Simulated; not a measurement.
## Geometry relaxation, with input and output: SiNH₃ClF₃

SiNH₃ClF₃, computed with RKS B3LYP/def2-SVP.

The input holds or restrains some coordinates. It belongs to a series of runs on one base structure; here: pulled along the bonds that form and break, towards end A. Figures and captions count atoms from 1; the log counts them from 0 in places.

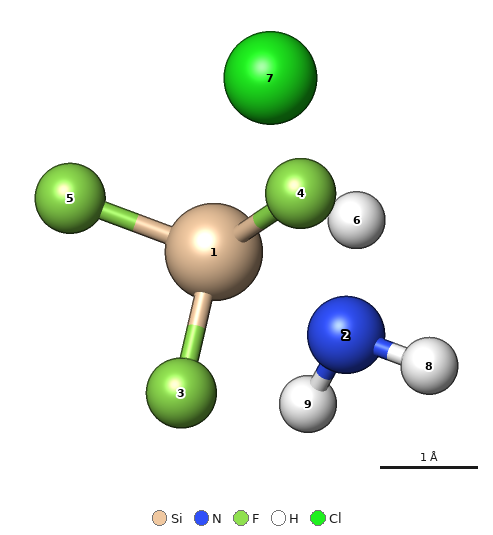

*The structure as given in the input (ball-and-stick view, seen at a tilt; atoms are numbered from 1 in the order of the input).*

Bond lengths as drawn: F–Si 1.58 to 1.60 Å and H–N 1.01 Å.

## The input
```yaml
crystal:
  periodic: [false, false, false]
  atoms:
    - { symbol: Si, position_ang: [-0.9188, -0.2258, -0.1412] }
    - { symbol: "N", position_ang: [1.196, -0.1081, -0.0469] }
    - { symbol: F, position_ang: [-0.8028, -1.5413, -1.0417] }
    - { symbol: F, position_ang: [-1.3644, -0.8203, 1.2542] }
    - { symbol: F, position_ang: [-2.0888, 0.4709, -0.9512] }
    - { symbol: H, position_ang: [1.0871, 1.0975, 0.515] }
    - { symbol: Cl, position_ang: [-0.3816, 2.014, 0.801] }
    - { symbol: H, position_ang: [1.6164, -0.8015, 0.556] }
    - { symbol: H, position_ang: [1.6569, -0.0853, -0.9454] }
basis:
  gaussian: { orbitals: def2-SVP }
hamiltonian:
  xc: b3lyp
relax:
  f_tol: 0.15
  max_steps: 25
  restrain:
    - { distance: [0, 6], at: 3.43, k: 30.0 }
    - { distance: [5, 1], at: 2.32, k: 30.0 }
    - { distance: [0, 1], at: 1.82, k: 30.0 }
    - { distance: [5, 6], at: 1.33, k: 30.0 }
output:
  orbitals: {}
```

Launched with:
```bash
dft run input.yaml --threads 2 --pin off --max-ram 3072MiB --backend cpu --events-out ev --progress --plain --runs-dir out
```

## What the program printed
```
The last accepted step is kept in [file] (removed where the run ends without a failure and the disk answers)
Engine: dft, x86_64-unknown-linux-gnu
Functional definition: B3LYP
  parameter a0 = 0.2
  parameter ax = 0.72
  parameter ac = 0.81
  exchange = (1 - a0 - ax)*slater_x + ax*b88_x + a0*exact_x
  correlation = (1 - ac)*vwn_rpa_c + ac*lyp_c
1080 factors; integrals over basis functions are off by at most 3.4e-4 eV
mean field evaluation 1: about -30073.6372 eV, gradient 6.8e1 eV
mean field evaluation 2: about -30062.3455 eV, gradient 1.0e2 eV
mean field evaluation 4: about -30081.4653 eV, gradient 4.0e0 eV
mean field evaluation 8: about -30081.5097 eV, gradient 6.5e-2 eV
mean field evaluation 16: about -30081.5097 eV, gradient 3.1e-5 eV
mean field -30081.50966763 eV, -1105.4750903059 hartree, gradient 3.1e-5 eV, S^2 0.000000; 0 other end points of the search recorded, 0 dependent functions left out
the calculation of the forces begins
reference -30081.50988376 eV, -1105.4750982483 hartree; 34, 34 occupied and 73, 73 virtual orbitals, 1080 factors
relax step   1: F+E_penalty+E_count = -30081.50966763 eV  Δ(F+E_penalty+E_count) = +0.000e0 eV  max|allowed force component| = 3.102e0 eV/Å  E_restraint = 31.91697277 eV  max|allowed force component, restraints' pulls added| = 3.073e1 eV/Å  Δτ_max = 0.0000 Å  (27 SCF iters, accepted)
  distance Si 0 - Cl 6 = 2.4886 Å
  distance H 5 - N 1 = 1.3346 Å
  distance Si 0 - N 1 = 2.1202 Å
  distance H 5 - Cl 6 = 1.7547 Å
these checks for a lower state are left out or cut short: starts, cluster_reference, orbital_swaps, neighbouring_geometries, increment
1080 factors; integrals over basis functions are off by at most 3.7e-4 eV
mean field -30080.96900622 eV, -1105.4552213655 hartree, gradient 6.7e-6 eV, S^2 0.000000; 0 other end points of the search recorded, 0 dependent functions left out
[... from here on the field's lines of each further geometry are left out, up to the last ...]
relax step   2: F+E_penalty+E_count = -30080.96900622 eV  Δ(F+E_penalty+E_count) = +5.407e-1 eV  max|allowed force component| = 2.592e0 eV/Å  E_restraint = 15.22009015 eV  max|allowed force component, restraints' pulls added| = 2.249e1 eV/Å  Δτ_max = 0.1949 Å  (34 SCF iters, accepted)
relax step   3: F+E_penalty+E_count = -30081.02122251 eV  Δ(F+E_penalty+E_count) = -5.222e-2 eV  max|allowed force component| = 4.463e0 eV/Å  E_restraint = 5.18291353 eV  max|allowed force component, restraints' pulls added| = 1.262e1 eV/Å  Δτ_max = 0.1949 Å  (32 SCF iters, accepted)
relax step   4: F+E_penalty+E_count = -30081.69703510 eV  Δ(F+E_penalty+E_count) = -6.758e-1 eV  max|allowed force component| = 3.370e0 eV/Å  E_restraint = 0.38629884 eV  max|allowed force component, restraints' pulls added| = 4.111e0 eV/Å  Δτ_max = 0.1947 Å  (29 SCF iters, accepted)
relax step   5: F+E_penalty+E_count = -30082.34736614 eV  Δ(F+E_penalty+E_count) = -6.503e-1 eV  max|allowed force component| = 1.454e0 eV/Å  E_restraint = 0.05596601 eV  max|allowed force component, restraints' pulls added| = 1.538e0 eV/Å  Δτ_max = 0.1931 Å  (29 SCF iters, accepted)
relax step   6: F+E_penalty+E_count = -30082.52665811 eV  Δ(F+E_penalty+E_count) = -1.793e-1 eV  max|allowed force component| = 1.438e0 eV/Å  E_restraint = 0.06965522 eV  max|allowed force component, restraints' pulls added| = 9.108e-1 eV/Å  Δτ_max = 0.1913 Å  (28 SCF iters, accepted)
relax step   7: F+E_penalty+E_count = -30082.52296284 eV  Δ(F+E_penalty+E_count) = +3.695e-3 eV  max|allowed force component| = 2.031e0 eV/Å  E_restraint = 0.08649415 eV  max|allowed force component, restraints' pulls added| = 2.193e0 eV/Å  Δτ_max = 0.1916 Å  (27 SCF iters, rejected (line search))
relax step   8: F+E_penalty+E_count = -30082.59527751 eV  Δ(F+E_penalty+E_count) = -6.862e-2 eV  max|allowed force component| = 1.561e0 eV/Å  E_restraint = 0.05561256 eV  max|allowed force component, restraints' pulls added| = 5.089e-1 eV/Å  Δτ_max = 0.0956 Å  (28 SCF iters, accepted)
relax step   9: F+E_penalty+E_count = -30082.62640440 eV  Δ(F+E_penalty+E_count) = -3.113e-2 eV  max|allowed force component| = 1.383e0 eV/Å  E_restraint = 0.04254971 eV  max|allowed force component, restraints' pulls added| = 4.183e-1 eV/Å  Δτ_max = 0.0973 Å  (27 SCF iters, accepted)
the calculation of the forces begins
reference -30082.63699944 eV, -1105.5165189857 hartree; 34, 34 occupied and 73, 73 virtual orbitals, 1082 factors
relax step  10: F+E_penalty+E_count = -30082.63677039 eV  Δ(F+E_penalty+E_count) = -1.037e-2 eV  max|allowed force component| = 1.492e0 eV/Å  E_restraint = 0.04278164 eV  max|allowed force component, restraints' pulls added| = 5.347e-2 eV/Å  Δτ_max = 0.0752 Å  (26 SCF iters, accepted)
```

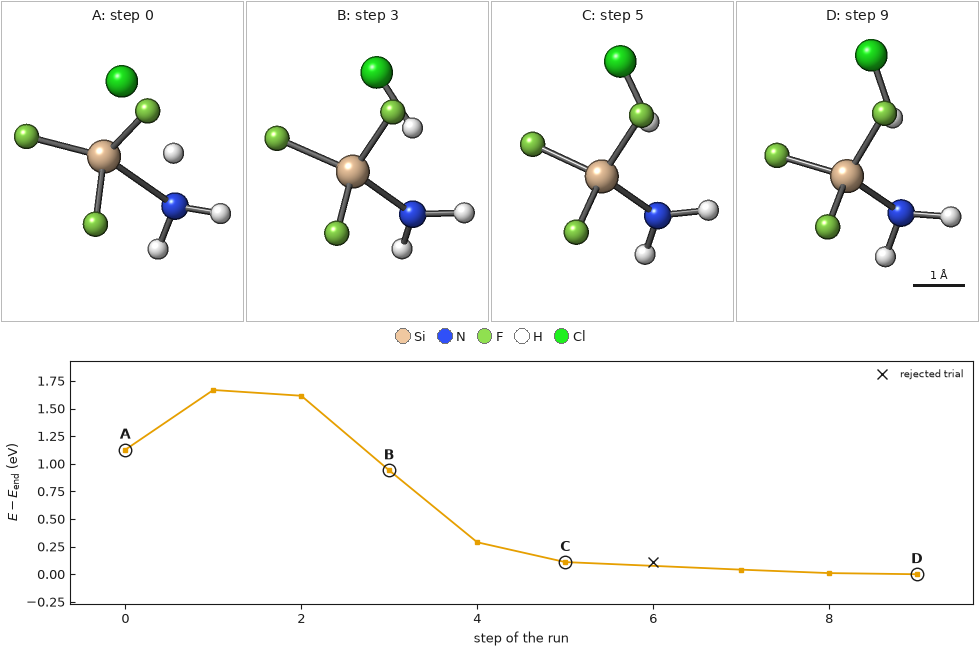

*Frames of the restrained relaxation (ball-and-stick view, seen at a tilt) above the curves, on which the letters mark them (the first geometry is step 0 here and step 1 in the log).*

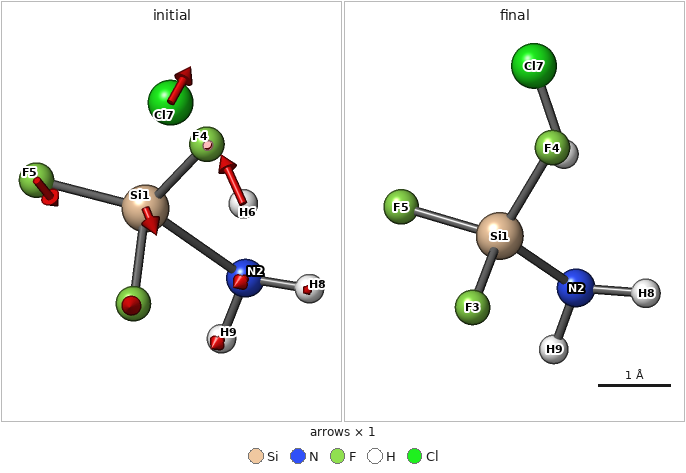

*Before (left) and after (right) the restrained relaxation, at one scale (ball-and-stick view, seen at a tilt). The red arrows give the displacements, at true length.*

The energy falls by 1.127 eV in 9 geometry steps. The largest force component goes from 3.1 to 1.5 eV/Å. The line search rejected the trial step at point 6 (counted from 0) and went back. The largest move after the best rigid fit is that of H6, 0.82 Å. Largest moves by element: H 0.82 Å, Cl 0.66 Å, F 0.66 Å, Si 0.45 Å, N 0.31 Å. Distances before and after: H6–Cl7 1.755 → 1.314 Å, Si1–N2 2.120 → 1.770 Å, Si1–F4 1.581 → 1.596 Å, Si1–F3 1.598 → 1.608 Å. New bonds form: H6–Cl7 (1.75 → 1.31 Å). Among the angles that change: N2–Si1–F5 137.3° → 110.1°, N2–Si1–F3 89.9° → 113.1°, F3–Si1–F5 97.3° → 105.6°. (Atoms are counted from 1 in the order of the input.)

```
  distance Si 0 - Cl 6 = 3.4389 Å
  distance H 5 - N 1 = 2.3141 Å
  distance Si 0 - N 1 = 1.7703 Å
  distance H 5 - Cl 6 = 1.3137 Å
1082 factors; integrals over basis functions are off by at most 5.3e-4 eV
mean field -30082.63677039 eV, -1105.5165105684 hartree, gradient 8.5e-5 eV, S^2 0.000000; 1 other end points of the search recorded, 0 dependent functions left out
the calculation of the forces begins
reference -30082.63699944 eV, -1105.5165189857 hartree; 34, 34 occupied and 73, 73 virtual orbitals, 1082 factors
Total energy: -30082.63699944 eV, -1105.5165189857 hartree
Atom 0 at    -0.712690    -0.600859    -0.269613 Å, force     1.491530    -0.020375    -0.083509 eV/Å
Atom 1 at     1.033049    -0.310660    -0.224079 Å, force    -1.482575    -0.069979     0.012002 eV/Å
Atom 2 at    -1.105371    -1.963614    -1.027697 Å, force    -0.012899     0.014738    -0.001449 eV/Å
Atom 3 at    -1.256328    -0.739974     1.224359 Å, force    -0.006186     0.004695     0.018709 eV/Å
Atom 4 at    -1.442741     0.566227    -1.077098 Å, force    -0.009147    -0.003876    -0.026300 eV/Å
Atom 5 at     0.690021     1.771259     0.726307 Å, force    -0.356918     0.091870     0.153034 eV/Å
Atom 6 at    -0.290188     2.427047     1.304994 Å, force     0.419855    -0.019172    -0.096469 eV/Å
Atom 7 at     1.559658    -0.852115     0.458975 Å, force    -0.015694    -0.005138     0.005643 eV/Å
Atom 8 at     1.524589    -0.297212    -1.116350 Å, force    -0.027966     0.007236     0.018339 eV/Å
Dipole moment:     0.697119    -0.281633    -0.188927 e Å
```

## Trajectory as extended XYZ (Å, eV, eV/Å), 10 frames, from step=1 to step=10
```
9
Properties=species:S:1:pos:R:3:forces:R:3 step=1 energy=-30081.50967
Si   -0.9188   -0.2258   -0.1412    2.4806   0.9987   0.6707
N     1.1960   -0.1081   -0.0469   -2.4570   3.1016   1.2957
F    -0.8028   -1.5413   -1.0417    0.3054  -0.7401  -0.6557
F    -1.3644   -0.8203    1.2542   -0.1637  -0.1795   0.9159
F    -2.0888    0.4709   -0.9512   -0.5506   0.6301  -0.4557
H     1.0871    1.0975    0.5150   -0.0120  -2.6270  -1.2629
Cl   -0.3816    2.0140    0.8010   -0.0929  -0.5958  -0.2788
H     1.6164   -0.8015    0.5560    0.1896  -0.4920   0.2486
H     1.6569   -0.0853   -0.9454    0.3005  -0.0961  -0.4776
9
Properties=species:S:1:pos:R:3:forces:R:3 step=2 energy=-30080.96901
Si   -0.8996   -0.3321   -0.1834    2.5120   1.6455   1.1752
N     1.1231   -0.2171   -0.1003   -2.1703   2.5916   0.9348
F    -0.8031   -1.5951   -1.0738   -0.2532  -2.4457  -1.7732
F    -1.3602   -0.8304    1.2554   -0.0411   0.1591   0.3481
F    -2.0737    0.4626   -0.9502    0.5951   0.2512   0.2975
H     1.0073    1.2611    0.5847   -1.4797  -0.5156  -0.4089
Cl   -0.2739    2.1562    0.8647    1.1841  -0.9675  -0.3142
H     1.6193   -0.8128    0.5562   -0.2203  -0.4502   0.0298
H     1.6608   -0.0922   -0.9534   -0.1266  -0.2684  -0.2891
9
Properties=species:S:1:pos:R:3:forces:R:3 step=3 energy=-30081.02122
Si   -0.8723   -0.4368   -0.2226    2.2688   3.4198   2.3259
N     1.0631   -0.3272   -0.1547   -1.8322   1.6616   0.5197
F    -0.8122   -1.6479   -1.1084   -0.8082  -4.4628  -3.2114
F    -1.3576   -0.8285    1.2541    0.1110   0.2119  -0.1900
F    -2.0511    0.4598   -0.9393    1.5352  -0.3356   0.7642
H     0.9471    1.4320    0.6565   -1.6564   0.5773   0.0884
Cl   -0.1865    2.2630    0.9147    1.4609  -0.7719  -0.2001
H     1.6135   -0.8180    0.5554   -0.5725  -0.0753  -0.0798
H     1.6560   -0.0963   -0.9560   -0.5066  -0.2251  -0.0170
9
Properties=species:S:1:pos:R:3:forces:R:3 step=4 energy=-30081.69704
Si   -0.8206   -0.5536   -0.2621    1.4089   3.0643   1.8992
N     1.0003   -0.4209   -0.2026   -1.1294   1.0541   0.3715
F    -0.8612   -1.7637   -1.1832   -1.1156  -3.3702  -2.3651
F    -1.3459   -0.8247    1.2399    0.3511  -0.0822  -0.5372
F    -1.9782    0.4503   -0.9073    1.8998  -0.7542   0.6568
H     0.9010    1.6068    0.7289   -0.2946   0.0090  -0.0208
Cl   -0.0990    2.4121    0.9834    0.2355   0.1228   0.0754
H     1.5799   -0.8063    0.5528   -0.7149   0.1294  -0.0819
H     1.6236   -0.0999   -0.9500   -0.6409  -0.1731   0.0021
9
Properties=species:S:1:pos:R:3:forces:R:3 step=5 energy=-30082.34737
Si   -0.7717   -0.6337   -0.2781    0.8858   1.4540   0.3691
N     0.9828   -0.4272   -0.2128   -1.2991   0.5279   0.1851
F    -0.9889   -1.8710   -1.2374   -0.5660  -0.8850  -0.4080
F    -1.2909   -0.8470    1.2289    0.2513  -0.3676  -0.3260
F    -1.7949    0.5015   -0.8750    1.2721  -0.7592   0.2396
H     0.8630    1.6711    0.7581   -0.2089  -0.0051  -0.0467
Cl   -0.1175    2.4851    1.0172    0.1907   0.1800   0.1260
H     1.5384   -0.7540    0.5749   -0.2967  -0.0205   0.0305
H     1.5797   -0.1247   -0.9760   -0.2293  -0.1246  -0.1696
9
Properties=species:S:1:pos:R:3:forces:R:3 step=6 energy=-30082.52666
Si   -0.7296   -0.6248   -0.2705    0.9705   0.3278  -0.3230
N     1.0182   -0.4308   -0.2258   -1.4384   0.5146  -0.1411
F    -1.0800   -1.8886   -1.2070   -0.1595   0.0984   0.2939
F    -1.2308   -0.8158    1.2384    0.1106  -0.3306  -0.1426
F    -1.6202    0.5788   -0.8859    0.6784  -0.5131   0.0312
H     0.7195    1.6799    0.7017   -0.5436   0.3457   0.1512
Cl   -0.2270    2.5012    1.1223    0.6257  -0.2072  -0.0605
H     1.5518   -0.7672    0.5672   -0.0259  -0.0734   0.0776
H     1.5980   -0.2327   -1.0407   -0.2177  -0.1622   0.1133
9
Properties=species:S:1:pos:R:3:forces:R:3 step=7 energy=-30082.52296 accepted=F
Si   -0.7274   -0.6257   -0.2812    1.2129  -0.2284  -0.4525
N     1.0165   -0.3832   -0.2306   -2.0310   0.0539   1.1233
F    -1.1174   -1.9354   -1.1631    0.0952   0.5394   0.4931
F    -1.2324   -0.7961    1.2235   -0.0130  -0.2435  -0.0180
F    -1.5384    0.5775   -0.9664    0.2651  -0.2101  -0.0443
H     0.7408    1.7668    0.5979   -1.3404   0.6855   0.8686
Cl   -0.2456    2.4151    1.2925    1.3815  -0.6058  -0.7782
H     1.5399   -0.7179    0.5819   -0.1759   0.0492  -0.3026
H     1.5640   -0.3011   -1.0548    0.6055  -0.0402  -0.8895
9
Properties=species:S:1:pos:R:3:forces:R:3 step=8 energy=-30082.59528
Si   -0.7243   -0.6163   -0.2733    1.2324   0.1752  -0.2876
N     1.0219   -0.3740   -0.2353   -1.5606   0.2656   0.0741
F    -1.0941   -1.9203   -1.1439   -0.0821   0.0861   0.2109
F    -1.2317   -0.7891    1.2331    0.0636  -0.2039  -0.0764
F    -1.5579    0.5754   -0.9583    0.3618  -0.2812   0.0086
H     0.7195    1.7078    0.7404   -0.5124   0.2708   0.1195
Cl   -0.2580    2.4753    1.1848    0.5790  -0.1526  -0.0544
H     1.5498   -0.7702    0.5361   -0.0055  -0.0770  -0.0001
H     1.5747   -0.2885   -1.0838   -0.0762  -0.0830   0.0054
9
Properties=species:S:1:pos:R:3:forces:R:3 step=9 energy=-30082.62640
Si   -0.7136   -0.6053   -0.2688    1.3835   0.0271  -0.1458
N     1.0303   -0.3108   -0.2211   -1.1076  -0.2693   0.0489
F    -1.1068   -1.9354   -1.0855    0.0172   0.0513   0.0552
F    -1.2339   -0.7981    1.2284   -0.0021  -0.0148   0.0063
F    -1.4779    0.5841   -1.0130    0.0441  -0.0626  -0.0243
H     0.7034    1.7859    0.7021   -0.5502   0.2092   0.2350
Cl   -0.2933    2.4486    1.2647    0.6119  -0.1370  -0.1644
H     1.5439   -0.8336    0.4986   -0.1959   0.1844  -0.2545
H     1.5479   -0.3354   -1.1056   -0.2009   0.0117   0.2436
9
Properties=species:S:1:pos:R:3:forces:R:3 step=10 energy=-30082.63677
Si   -0.7127   -0.6009   -0.2696    1.4915  -0.0204  -0.0835
N     1.0330   -0.3107   -0.2241   -1.4826  -0.0700   0.0120
F    -1.1054   -1.9636   -1.0277   -0.0129   0.0147  -0.0014
F    -1.2563   -0.7400    1.2244   -0.0062   0.0047   0.0187
F    -1.4427    0.5662   -1.0771   -0.0091  -0.0039  -0.0263
H     0.6900    1.7713    0.7263   -0.3569   0.0919   0.1530
Cl   -0.2902    2.4270    1.3050    0.4199  -0.0192  -0.0965
H     1.5597   -0.8521    0.4590   -0.0157  -0.0051   0.0056
H     1.5246   -0.2972   -1.1163   -0.0280   0.0072   0.0183
```

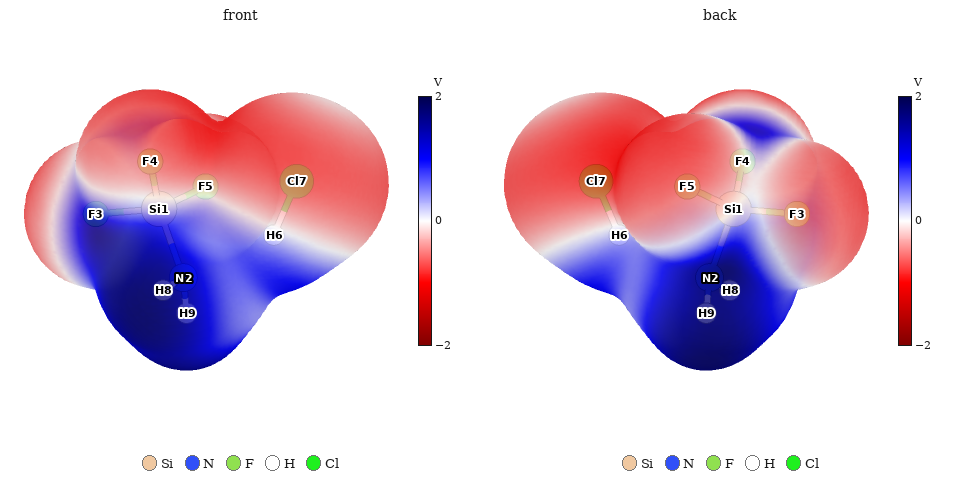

*The electrostatic potential painted on the density surface at 0.001 e/bohr³, seen at a tilt and from behind; red is negative and blue positive.*

A positive charge is drawn to the negative regions and a negative charge to the positive ones.

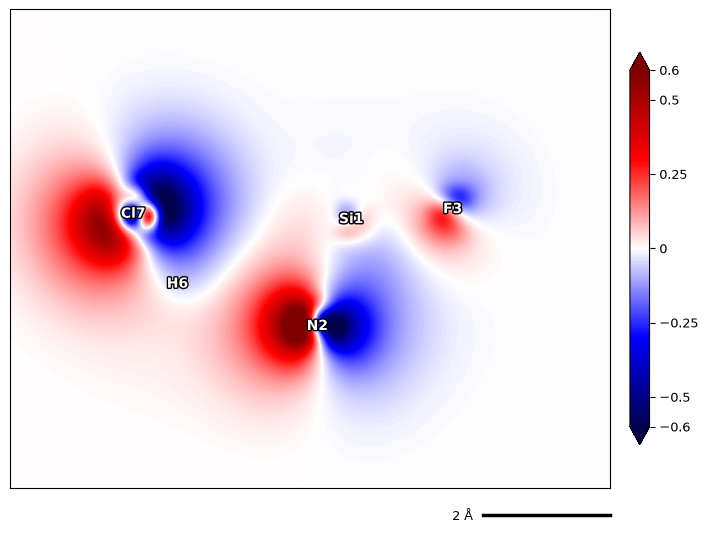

*One frontier orbital on the plane of atoms N2, Si1 and F3 (values in Å⁻³ᐟ²; the overall sign is arbitrary).*

The HOMO, at −8.32 eV.

## Summary

- outcome: converged under the restraints of the input
- total energy: −30082.6370 eV
- mean-field energy: −30082.6370 eV
- largest force (length of the vector) at the end, held atoms and coordinates included: 1.494 eV/Å
- hardware: 2 threads of Intel Xeon @ 2.50GHz (Skylake/Cascade Lake), 16 GiB of memory available, shared host
- wall time: 33 s (CPU time 63 s)
- peak memory: 0.27 GiB
